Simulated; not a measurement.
# LiZnC5: a trial structure relaxed, part 2 of 3

The task: take a trial cell of LiZnC5 to zero force and stress.

DFT PBE, scalar-relativistic, plane waves, PAW. Earlier steps stand in the parts before.

### 3 Rough relaxation on the coarse mesh

File input.yaml:

```yaml
crystal:
  lattice:
    - [3.80363844, 0.0, 0.0]
    - [0.0, 3.80363844, 0.0]
    - [0.0, 0.0, 4.38966246]
  atoms:
    - { symbol: Li, position: [0.5, 0.5, 0.0] }
    - { symbol: Zn, position: [0.0, 0.0, 0.0] }
    - { symbol: C, position: [0.13383869, 0.5, 0.0] }
    - { symbol: C, position: [0.86616131, 0.5, 0.0] }
    - { symbol: C, position: [0.5, 0.13383869, 0.0] }
    - { symbol: C, position: [0.5, 0.86616131, 0.0] }
    - { symbol: C, position: [0.0, 0.0, 0.5] }
basis:
  ecutwfc: 420
kpoints:
  mp_grid: { grid: [4, 4, 4] }
hamiltonian:
  xc: pbe
scf:
  occupations: { method: gaussian, width: 0.1 }
  lower_state_search: "off"
output:
  forces: true
  stress: true
  eigenvalues: true
relax:
  adjacent_minimum: "off"
  f_tol: 0.04
  max_steps: 70
  cell: { stress_tol: 0.4 }
```

Started as:

```sh
$ dft run input.yaml --threads 1 --pin off --max-ram 2048MiB --backend cpu --events-out ev --progress --plain --runs-dir out
```

The program printed:

```text
Warning: RAYON_NUM_THREADS=1 ignored (pool sized by the plan → 1); use --threads N
Engine: dft, aarch64-unknown-linux-gnu
Pseudopotentials: kind: paw
Pseudopotential: Li, paw, valence charge 3, recommended cutoff 420 eV (normal), Li.paw
Pseudopotential: Zn, paw, valence charge 12, recommended cutoff 420 eV (normal), Zn.paw
Pseudopotential: C, paw, valence charge 4, recommended cutoff 420 eV (normal), C.paw
Functional definition: PBE
  parameter kappa = 0.804
  parameter beta = 0.06672455060314922
  exchange = pbe_x(kappa = kappa, mu = beta*pi^2/3)
  correlation = pbe_c(beta = beta)
Crystal: 7 atoms, lattice volume = 63.508 Å³
Basis set: ecut = 420 eV, 1239 PW (Γ), exchange–correlation on 54×54×60 points (8 copies of the dense FFT grid, shifted against one another)
Bands: 25, of which v1, the nominal top of the filled ones, is band 18 counted from 1 (17 counted from 0)
Symmetry: 16 space group operations
Space group: P4/mmm (ITA 123), of the structure as read, at distance tolerance 4.0e-5 Å
k-points: 18 of 64
Non-local potential: Li, projectors of the file, l = 0: 3, l = 1: 2, l = 2: 1
Non-local potential: Zn, projectors of the file, l = 0: 2, l = 1: 2, l = 2: 3, l = 3: 1
Non-local potential: C, projectors of the file, l = 0: 2, l = 1: 2, l = 2: 1
PAW form: soft (Blöchl's): semilocal exchange-correlation on the pseudo side does not see the compensation charge
PAW one-centre angular grid: Li, 110 points (default); XC on 64 Gauss nodes
PAW one-centre angular grid: Zn, 590 points (default); XC on 64 Gauss nodes
PAW one-centre angular grid: C, 110 points (default); XC on 64 Gauss nodes
Initial density: superposition of atomic densities (neutral atoms: chi_scale 0, normalization atom), corrected by the library's trained network
Initial wavefunctions: pseudopotential atomic-orbital guess
Functional: x = pbe(κ = 0.804, μ = 0.2195149727645171), c = pbe(β = 0.06672455060314922)
SCF iter   1: F=—  HF=-4743.900202 eV  |F-HF|=—  |Δ(HF+E_count)|=         —  Δρ=4.27e-2  dr2=2.36e0  ethr=1.77e-3  ⟨swp⟩=5.6  Hψ=2227  notcnv=0  defer=3
preconditioner: auto → LDOS  [metal: Δε(μ)=0.072 eV  Ē_g=12.462 eV  σ=0.100 eV  W_gap=0.37  n_scr=18 (ndim 8)  ℏωp=26.8 eV  f_vac=0.110  D(μ)=5.32/eV (n_scr^D=64)  β→1.0]
SCF iter   2: F=—  HF=-4743.565426 eV  |F-HF|=—  |Δ(HF+E_count)|=   3.35e-1  Δρ=1.91e-2  dr2=3.74e-1  ethr=1.77e-3  ⟨swp⟩=2.8  Hψ=933  notcnv=0  defer=26
SCF iter   3: F=—  HF=-4743.523161 eV  |F-HF|=—  |Δ(HF+E_count)|=   4.23e-2  Δρ=1.14e-2  dr2=1.15e-1  ethr=1.07e-3  ⟨swp⟩=2.0  Hψ=566  notcnv=0  defer=26
SCF iter   4: F=—  HF=-4743.509955 eV  |F-HF|=—  |Δ(HF+E_count)|=   1.32e-2  Δρ=8.81e-3  dr2=4.95e-2  ethr=3.29e-4  ⟨swp⟩=2.0  Hψ=832  notcnv=0  defer=26
SCF iter   5: F=—  HF=-4743.500103 eV  |F-HF|=—  |Δ(HF+E_count)|=   9.85e-3  Δρ=3.65e-3  dr2=1.31e-2  ethr=1.42e-4  ⟨swp⟩=2.0  Hψ=701  notcnv=0  defer=26
SCF iter   6: F=—  HF=-4743.498891 eV  |F-HF|=—  |Δ(HF+E_count)|=   1.21e-3  Δρ=2.84e-3  dr2=4.40e-3  ethr=3.76e-5  ⟨swp⟩=2.0  Hψ=526  notcnv=0  defer=26
SCF iter   7: F=—  HF=-4743.498248 eV  |F-HF|=—  |Δ(HF+E_count)|=   6.42e-4  Δρ=1.27e-3  dr2=8.28e-4  ethr=1.26e-5  ⟨swp⟩=1.1  Hψ=450  notcnv=0  defer=26
SCF iter   8: F=—  HF=-4743.498111 eV  |F-HF|=—  |Δ(HF+E_count)|=   1.37e-4  Δρ=3.22e-4  dr2=1.26e-4  ethr=2.37e-6  ⟨swp⟩=2.1  Hψ=714  notcnv=0  defer=26
SCF iter   9: F=—  HF=-4743.498092 eV  |F-HF|=—  |Δ(HF+E_count)|=   1.85e-5  Δρ=5.85e-5  dr2=2.10e-6  ethr=3.60e-7  ⟨swp⟩=1.8  Hψ=578  notcnv=0  defer=26
SCF iter  10: F=—  HF=-4743.497946 eV  |F-HF|=—  |Δ(HF+E_count)|=   1.46e-4  Δρ=1.29e-5  dr2=6.66e-8  ethr=2.86e-10  ⟨swp⟩=9.2  Hψ=2481  notcnv=0
SCF iter  11: F=-4743.497946 eV  HF=-4743.497946 eV  |F-HF|=2.13e-9  |Δ(HF+E_count)|=   1.88e-8  Δρ=2.37e-6  dr2=2.14e-9  ethr=1.90e-10  ⟨swp⟩=2.6  Hψ=1568  notcnv=0
SCF 1 converged in 11 iterations: F = -4743.497946 eV  dr2 = 2.14e-9
relax step   1: F+E_penalty+E_count = -4743.49794605 eV  Δ(F+E_penalty+E_count) = +0.000e0 eV  max|allowed force component| = 2.962e1 eV/Å  Δτ_max = 0.0000 Å  P = +145.370 GPa  Ω = 63.508 Å³  (11 SCF iters, dr2 threshold 1.00e-7 eV, accepted)
Crystal: 7 atoms, lattice volume = 70.018 Å³
Basis set: ecut = 420 eV, 1375 PW (Γ), exchange–correlation on 54×54×60 points (8 copies of the dense FFT grid, shifted against one another)
Initial density: handed on by an earlier stage of this run
Initial wavefunctions: those handed on with the density
SCF iter   1: F=—  HF=-4754.652814 eV  |F-HF|=—  |Δ(HF+E_count)|=         —  Δρ=9.57e-2  dr2=9.34e0  ethr=3.10e-3  ⟨swp⟩=8.7  Hψ=2265  notcnv=0  defer=2
preconditioner: auto → LDOS  [metal: Δε(μ)=0.030 eV  Ē_g=11.122 eV  σ=0.100 eV  W_gap=0.17  n_scr=18 (ndim 8)  ℏωp=25.5 eV  f_vac=0.102  D(μ)=5.20/eV (n_scr^D=64)  β→1.0]
SCF iter   2: F=—  HF=-4752.644544 eV  |F-HF|=—  |Δ(HF+E_count)|=    2.01e0  Δρ=3.44e-2  dr2=4.49e-1  ethr=3.10e-3  ⟨swp⟩=3.0  Hψ=1086  notcnv=0  defer=28
SCF iter   3: F=—  HF=-4752.577212 eV  |F-HF|=—  |Δ(HF+E_count)|=   6.73e-2  Δρ=1.34e-2  dr2=1.95e-1  ethr=1.28e-3  ⟨swp⟩=2.7  Hψ=981  notcnv=0  defer=27
SCF iter   4: F=—  HF=-4752.562686 eV  |F-HF|=—  |Δ(HF+E_count)|=   1.45e-2  Δρ=7.11e-3  dr2=3.22e-2  ethr=5.56e-4  ⟨swp⟩=2.0  Hψ=737  notcnv=0  defer=27
SCF iter   5: F=—  HF=-4752.552459 eV  |F-HF|=—  |Δ(HF+E_count)|=   1.02e-2  Δρ=2.20e-3  dr2=2.47e-3  ethr=9.19e-5  ⟨swp⟩=2.2  Hψ=832  notcnv=0  defer=26
SCF iter   6: F=—  HF=-4752.552118 eV  |F-HF|=—  |Δ(HF+E_count)|=   3.40e-4  Δρ=1.02e-3  dr2=6.01e-4  ethr=7.05e-6  ⟨swp⟩=2.5  Hψ=727  notcnv=0  defer=26
SCF iter   7: F=—  HF=-4752.552022 eV  |F-HF|=—  |Δ(HF+E_count)|=   9.59e-5  Δρ=2.09e-4  dr2=3.05e-5  ethr=1.72e-6  ⟨swp⟩=2.2  Hψ=588  notcnv=0  defer=26
SCF iter   8: F=—  HF=-4752.552023 eV  |F-HF|=—  |Δ(HF+E_count)|=   6.80e-7  Δρ=5.53e-5  dr2=2.99e-6  ethr=8.71e-8  ⟨swp⟩=2.0  Hψ=664  notcnv=0  defer=26
SCF iter   9: F=-4752.552023 eV  HF=-4752.552023 eV  |F-HF|=9.67e-8  |Δ(HF+E_count)|=   3.44e-8  Δρ=1.53e-5  dr2=1.24e-7  ethr=2.00e-9  ⟨swp⟩=10.7  Hψ=2306  notcnv=0
SCF 2 converged in 9 iterations: F = -4752.552023 eV  dr2 = 1.24e-7
relax step   2: F+E_penalty+E_count = -4752.55202283 eV  Δ(F+E_penalty+E_count) = -9.054e0 eV  max|allowed force component| = 1.125e0 eV/Å  Δτ_max = 0.0574 Å  P = +68.420 GPa  Ω = 70.018 Å³  energy of the carried Pulay correction = -2.263e-2 eV  (9 SCF iters, dr2 threshold 7.00e-7 eV, accepted)
Crystal: 7 atoms, lattice volume = 76.174 Å³
Basis set: ecut = 420 eV, 1471 PW (Γ), exchange–correlation on 54×54×60 points (8 copies of the dense FFT grid, shifted against one another)
iter 1 solved again at ethr=2.63e-3 eV; its pass at ethr=3.10e-3 eV (dr2=9.20e-1 eV) is discarded
SCF iter   1: F=—  HF=-4756.242484 eV  |F-HF|=—  |Δ(HF+E_count)|=         —  Δρ=2.65e-2  dr2=9.21e-1  ethr=2.63e-3  ⟨swp⟩=1.0  Hψ=2828  notcnv=0
preconditioner: auto → LDOS  [metal: Δε(μ)=0.048 eV  Ē_g=10.497 eV  σ=0.100 eV  W_gap=0.26  n_scr=18 (ndim 8)  ℏωp=24.4 eV  f_vac=0.107  D(μ)=5.48/eV (n_scr^D=64)  β→1.0]
SCF iter   2: F=—  HF=-4756.053932 eV  |F-HF|=—  |Δ(HF+E_count)|=   1.89e-1  Δρ=7.69e-3  dr2=2.58e-2  ethr=2.63e-3  ⟨swp⟩=2.1  Hψ=863  notcnv=0
SCF iter   3: F=—  HF=-4756.055617 eV  |F-HF|=—  |Δ(HF+E_count)|=   1.68e-3  Δρ=5.22e-3  dr2=1.54e-2  ethr=7.38e-5  ⟨swp⟩=2.0  Hψ=1004  notcnv=0  defer=16
SCF iter   4: F=—  HF=-4756.051721 eV  |F-HF|=—  |Δ(HF+E_count)|=   3.90e-3  Δρ=1.86e-3  dr2=1.67e-3  ethr=4.40e-5  ⟨swp⟩=2.0  Hψ=688  notcnv=0  defer=16
SCF iter   5: F=—  HF=-4756.051303 eV  |F-HF|=—  |Δ(HF+E_count)|=   4.19e-4  Δρ=5.44e-4  dr2=1.52e-4  ethr=4.76e-6  ⟨swp⟩=2.3  Hψ=705  notcnv=0  defer=13
SCF iter   6: F=—  HF=-4756.051421 eV  |F-HF|=—  |Δ(HF+E_count)|=   1.19e-4  Δρ=9.36e-5  dr2=6.69e-6  ethr=4.33e-7  ⟨swp⟩=2.2  Hψ=729  notcnv=0  defer=12
SCF iter   7: F=-4756.051423 eV  HF=-4756.051423 eV  |F-HF|=4.44e-8  |Δ(HF+E_count)|=   1.14e-6  Δρ=2.52e-5  dr2=6.09e-7  ethr=2.00e-9  ⟨swp⟩=9.1  Hψ=2340  notcnv=0
SCF 3 converged in 7 iterations: F = -4756.051423 eV  dr2 = 6.09e-7
relax step   3: F+E_penalty+E_count = -4756.05142255 eV  Δ(F+E_penalty+E_count) = -3.499e0 eV  max|allowed force component| = 2.930e0 eV/Å  Δτ_max = 0.0046 Å  P = +42.978 GPa  Ω = 76.174 Å³  energy of the carried Pulay correction = -4.209e-2 eV  (7 SCF iters, dr2 threshold 7.00e-7 eV, accepted)
[... from here on, the SCF cycles and remarks between the steps are left out ...]
relax step   4: F+E_penalty+E_count = -4758.75223938 eV  Δ(F+E_penalty+E_count) = -2.701e0 eV  max|allowed force component| = 1.208e0 eV/Å  Δτ_max = 0.0254 Å  P = +28.934 GPa  Ω = 82.567 Å³  energy of the carried Pulay correction = -6.059e-2 eV  (8 SCF iters, dr2 threshold 7.00e-7 eV, accepted)
relax step   5: F+E_penalty+E_count = -4760.54740727 eV  Δ(F+E_penalty+E_count) = -1.795e0 eV  max|allowed force component| = 1.822e0 eV/Å  Δτ_max = 0.0110 Å  P = +14.421 GPa  Ω = 87.820 Å³  energy of the carried Pulay correction = -7.465e-2 eV  (7 SCF iters, dr2 threshold 7.00e-7 eV, accepted)
relax step   6: F+E_penalty+E_count = -4761.57582237 eV  Δ(F+E_penalty+E_count) = -1.028e0 eV  max|allowed force component| = 6.114e-1 eV/Å  Δτ_max = 0.0196 Å  P = +5.169 GPa  Ω = 91.691 Å³  energy of the carried Pulay correction = -8.441e-2 eV  (7 SCF iters, dr2 threshold 7.00e-7 eV, accepted)
relax step   7: F+E_penalty+E_count = -4761.90584844 eV  Δ(F+E_penalty+E_count) = -3.300e-1 eV  max|allowed force component| = 1.043e-2 eV/Å  Δτ_max = 0.0124 Å  P = +1.156 GPa  Ω = 91.755 Å³  energy of the carried Pulay correction = -8.457e-2 eV  (7 SCF iters, dr2 threshold 7.00e-7 eV, accepted)
relax step   8: F+E_penalty+E_count = -4761.91253746 eV  Δ(F+E_penalty+E_count) = -6.689e-3 eV  max|allowed force component| = 3.801e-2 eV/Å  Δτ_max = 0.0021 Å  P = +0.224 GPa  Ω = 92.009 Å³  energy of the carried Pulay correction = -8.519e-2 eV  (6 SCF iters, dr2 threshold 7.00e-7 eV, accepted)
relax step   9: F+E_penalty+E_count = -4763.04952947 eV  Δ(F+E_penalty+E_count) = -1.137e0 eV  max|allowed force component| = 4.582e-1 eV/Å  Δτ_max = 0.0000 Å  P = +9.290 GPa  Ω = 92.009 Å³  stress off target by 1.33e1 GPa  SCF on the basis re-selected at this cell (its energy is not comparable with the rows above)  (9 SCF iters)
relax step  10: F+E_penalty+E_count = -4763.46968217 eV  Δ(F+E_penalty+E_count) = -4.202e-1 eV  max|allowed force component| = 3.883e-2 eV/Å  Δτ_max = 0.0169 Å  P = +3.741 GPa  Ω = 99.333 Å³  energy of the carried Pulay correction = -1.614e-2 eV  (7 SCF iters, dr2 threshold 7.00e-7 eV, accepted)
relax step  11: F+E_penalty+E_count = -4763.55372636 eV  Δ(F+E_penalty+E_count) = -8.404e-2 eV  max|allowed force component| = 5.360e-1 eV/Å  Δτ_max = 0.0117 Å  P = -0.980 GPa  Ω = 106.731 Å³  energy of the carried Pulay correction = -4.177e-2 eV  (7 SCF iters, dr2 threshold 7.00e-7 eV, accepted)
relax step  12: F+E_penalty+E_count = -4763.56211924 eV  Δ(F+E_penalty+E_count) = -8.393e-3 eV  max|allowed force component| = 1.393e-2 eV/Å  Δτ_max = 0.0020 Å  P = +0.069 GPa  Ω = 105.871 Å³  energy of the carried Pulay correction = -3.853e-2 eV  (7 SCF iters, dr2 threshold 7.00e-7 eV, accepted)
iter 1 solved again at ethr=4.44e-7 eV; its pass at ethr=3.10e-3 eV (dr2=1.55e-4 eV) is discarded
SCF iter   1: F=—  HF=-4763.603140 eV  |F-HF|=—  |Δ(HF+E_count)|=         —  Δρ=1.08e-3  dr2=1.43e-4  ethr=4.44e-7  ⟨swp⟩=2.7  Hψ=3088  notcnv=0
preconditioner: auto → LDOS  [metal: Δε(μ)=0.047 eV  Ē_g=9.236 eV  σ=0.100 eV  W_gap=0.26  n_scr=18 (ndim 8)  ℏωp=20.7 eV  f_vac=0.086  D(μ)=3.73/eV (n_scr^D=30)  β→1.0]
SCF iter   2: F=—  HF=-4763.612378 eV  |F-HF|=—  |Δ(HF+E_count)|=   9.24e-3  Δρ=1.19e-4  dr2=1.90e-5  ethr=4.10e-7  ⟨swp⟩=2.0  Hψ=753  notcnv=0
SCF iter   3: F=—  HF=-4763.612470 eV  |F-HF|=—  |Δ(HF+E_count)|=   9.17e-5  Δρ=3.20e-5  dr2=3.90e-7  ethr=5.42e-8  ⟨swp⟩=2.1  Hψ=757  notcnv=0
SCF iter   4: F=—  HF=-4763.612467 eV  |F-HF|=—  |Δ(HF+E_count)|=   3.17e-6  Δρ=1.29e-5  dr2=7.60e-8  ethr=1.12e-9  ⟨swp⟩=2.4  Hψ=766  notcnv=0
SCF iter   5: F=—  HF=-4763.612467 eV  |F-HF|=—  |Δ(HF+E_count)|=   6.47e-8  Δρ=1.24e-5  dr2=8.20e-8  ethr=2.17e-10  ⟨swp⟩=2.0  Hψ=694  notcnv=0
SCF iter   6: F=-4763.612467 eV  HF=-4763.612467 eV  |F-HF|=4.26e-9  |Δ(HF+E_count)|=   1.86e-8  Δρ=2.70e-6  dr2=2.27e-9  ethr=1.28e-11  ⟨swp⟩=3.8  Hψ=1764  notcnv=0
SCF 13 converged in 6 iterations: F = -4763.612467 eV  dr2 = 2.27e-9
relax step  13: F+E_penalty+E_count = -4763.61246701 eV  Δ(F+E_penalty+E_count) = -5.035e-2 eV  max|allowed force component| = 1.258e-2 eV/Å  Δτ_max = 0.0000 Å  P = +0.264 GPa  Ω = 105.871 Å³  stress off target by 3.37e-1 GPa  SCF on the basis re-selected at this cell (its energy is not comparable with the rows above)  (6 SCF iters)
basis re-selected at this cell: Δ(F+E_penalty+E_count) = -5.035e-2 eV, ΔP = +0.195 GPa vs the last step (what re-selecting the basis moved, of the pressure what is left beyond the Pulay correction that the steps carried, after the strain that the cell walked since its last selection, with what the two solves' SCF thresholds leave and, on support functions, any second-order correction that the steps lacked; it is no measure of the basis error at this ecutwfc). This SCF's stress stands 3.37e-1 GPa from its target on what of the cell is left free (relax.cell.stress_tol is 4.00e-1 GPa) and its largest allowed force component is 1.26e-2 eV/Å (relax.f_tol is 4.00e-2 eV/Å): within both
SCF converged after 6 iterations
Free energy (F): -4763.612467 eV
Harris-Foulkes:  -4763.612467 eV  (|F-HF|=4.26e-9)
Internal energy: -4763.593817 eV  (E = F + TS)
E sigma→0 (E₀):  -4763.603142 eV
Entropy (-TS):   -0.018650 eV (-2.664 meV/atom)
Fermi energy:    1.723473 eV
--- Per-component energies (eV) ---
  E_band       = -201.787437
  E_kinetic    = 562.657276
  E_local      = -3161.782245  (includes V_loc(G=0)·N_el)
  E_nonlocal   = 719.614594
  E_hartree    = 1227.245199
  E_xc         = -376.604006
  E_vxc        = -347.298324  (∫ρ·V_xc dr)
  E_paw        = -2336.268845  (= ΣΔE_a)
  E_vpaw       = -429.468376  (= ΣTr[D̂ρ^β])
  E_aug_tail   = -0.000313  (compensation charges beyond the density's cutoff)
  E_ewald      = -1398.455477
  E_smearing   = -0.018650  (= −TS)
  E_closure    = 0.000000  (closes the sum)
  Σ components = -4763.612467   (vs F -4763.612467, Δ=0.00e0)
--- Forces (eV/Å), atoms counted from 1 ---
  atom   1  Li    -0.00000000    -0.00000000     0.00000000
  atom   2  Zn     0.00000000     0.00000000     0.00000000
  atom   3  C     -0.01257794     0.00000000     0.00000000
  atom   4  C      0.01257794    -0.00000000     0.00000000
  atom   5  C     -0.00000000    -0.01257794     0.00000000
  atom   6  C      0.00000000     0.01257794     0.00000000
  atom   7  C      0.00000000    -0.00000000     0.00000000
  max |Σ_I F_I| component: 5.55e-17 eV/Å
--- Stress (GPa, compression-positive) ---
        0.337476      -0.000000       0.000000
       -0.000000       0.337476       0.000000
        0.000000       0.000000       0.116897
  P = ⅓ Tr σ = 0.2639 GPa (2.639 kbar)
--- Band table (eV; the first three rows and the last of 18) ---
  k-point 0: bands = ["-41.0681", "-11.5367", "-10.9523", "-8.9777", "-4.6145", "-4.6145", "-4.5658", "-4.4543", "-3.7009", "-3.0333", "-3.0333", "-0.8879", "-0.8641", "-0.5362", "-0.5362", "1.0033", "1.1597", "2.2282", "2.2282", "2.4555", "4.9819", "5.7945", "7.8554", "7.8554", "9.4704"]
  k-point 1: bands = ["-41.0679", "-11.4277", "-10.9119", "-8.5907", "-4.7423", "-4.7423", "-4.6228", "-4.5625", "-4.4528", "-2.8557", "-2.8557", "-1.4970", "-0.6139", "-0.2656", "-0.2656", "0.3963", "0.7166", "2.0604", "2.0604", "2.5517", "5.1267", "7.2349", "7.2349", "7.8665", "9.4082"]
  k-point 2: bands = ["-41.0678", "-11.3181", "-10.8706", "-7.9203", "-5.8540", "-4.8530", "-4.8530", "-4.5592", "-4.4513", "-2.6844", "-2.6844", "-1.6999", "-0.4324", "-0.1845", "0.0659", "0.0659", "0.3416", "1.8046", "1.8046", "2.6103", "5.2847", "6.7478", "6.7478", "8.9303", "9.7129"]
  k-point 17: bands = ["-41.0677", "-11.0588", "-11.0588", "-7.8650", "-5.8681", "-4.8824", "-4.8824", "-4.6919", "-4.6587", "-3.5701", "-3.0525", "-0.3953", "-0.3953", "-0.2144", "0.0877", "0.0877", "1.2080", "1.8842", "2.5338", "2.5338", "4.2493", "6.7864", "6.7864", "8.1624", "10.0178"]
--- Relaxed structure (11 steps of the walk, 11 accepted, 2 SCFs on fresh bases) ---
  F+E_penalty+E_count = -4763.61246701 eV   max|allowed force component| = 1.258e-2 eV/Å   (the final SCF, on the basis selected at the relaxed cell)
  cell:  # Å, volume = 105.8712 Å³
    - [5.2590421110121435, -1.0649384627199013e-32, 0.0]
    - [-1.0649384627199013e-32, 5.2590421110121435, 0.0]
    - [0.0, 0.0, 3.8279340991522126]
  atoms:
    - { symbol: Li, position: [0.5, 0.5, 0.0] }
    - { symbol: Zn, position: [3.2576392753206725e-20, 6.026632659342981e-19, 0.0] }
    - { symbol: C, position: [0.12112159110492943, 0.5, 0.0] }
    - { symbol: C, position: [0.8788784088950706, 0.5, 0.0] }
    - { symbol: C, position: [0.5, 0.12112159110492943, 0.0] }
    - { symbol: C, position: [0.5, 0.8788784088950706, 0.0] }
    - { symbol: C, position: [3.257639275320387e-20, 6.026632659342973e-19, 0.5] }
```

Run time: 47 s. Hardware: 1 thread of Arm Neoverse V1, shared host; peak memory 0.34 GiB.

The steps of the relaxation:

```
step  energy from step 1 (eV/cell)  largest force component (eV/Å)  pressure (GPa)  volume (Å³)
   1                        0.0000                         29.6202          145.37        63.51
   2                       -9.0541                          1.1254           68.42        70.02
   3                      -12.5535                          2.9303           42.98        76.17
   4                      -15.2543                          1.2080           28.93        82.57
   5                      -17.0495                          1.8217           14.42        87.82
   6                      -18.0779                          0.6114            5.17        91.69
   7                      -18.4079                          0.0104            1.16        91.76
   8                      -18.4146                          0.0380            0.22        92.01
   9                      -19.5516                          0.4582            9.29        92.01
  10                      -19.9717                          0.0388            3.74        99.33
  11                      -20.0558                          0.5360           -0.98       106.73
  12                      -20.0642                          0.0139            0.07       105.87
  13                      -20.1145                          0.0126            0.26       105.87
```

Step 1 is the start. Steps 9, 13 each repeat the geometry before them on a plane-wave basis chosen anew, so the energy can jump there without any move.

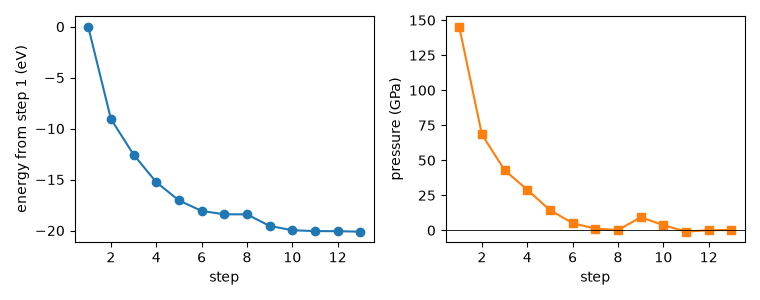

Energy and pressure along the relaxation.

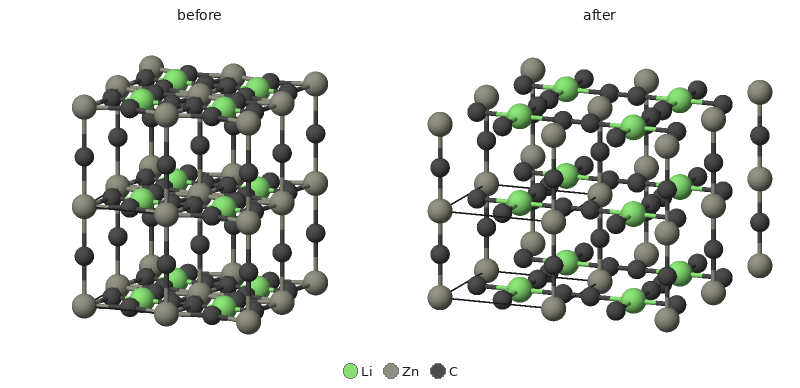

Before and after, at one scale.

|  | before | after | change |
| --- | --- | --- | --- |
| a (Å) | 3.804 | 5.259 | +38.3 % |
| b (Å) | 3.804 | 5.259 | +38.3 % |
| c (Å) | 4.390 | 3.828 | -12.8 % |
| volume (Å³/atom) | 9.07 | 15.12 | +66.7 % |
| shortest distance (Å) | 1.018 | 1.274 | +25.1 % |
| space group (0.01 Å) | P4/mmm | P4/mmm | same |

Forces and stress were held to the start's 16 operations: a distortion of lower symmetry was not tested.

(Continued in part 3 of 3.)
